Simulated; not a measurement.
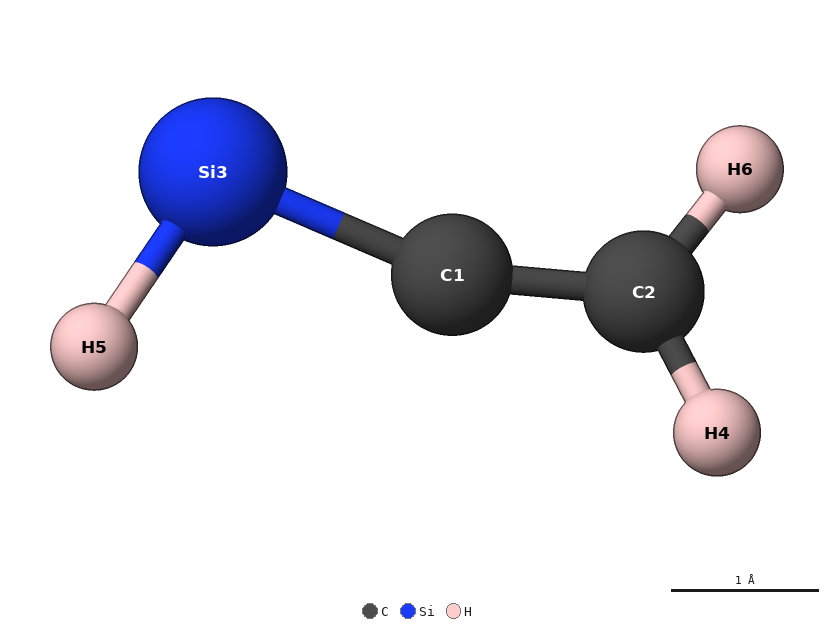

The atoms are numbered. State: charge +1, singlet. The geometry was computed by an optimisation with PBE-D4/def2-SVP. No frequency run is at hand to confirm it as a minimum.

Which atoms are bonded, and how long are the bonds?

```
  bond  length (Å)
 C1–C2       1.315
C1–Si3       1.776
 C2–H4       1.113
 C2–H6       1.113
Si3–H5       1.519
```

The calculation behind this (6 atoms in its input) took 21 s (wall time) on 2 threads of Intel Xeon Platinum 8259CL. The host was shared, so the time is rough. The program was a development build.
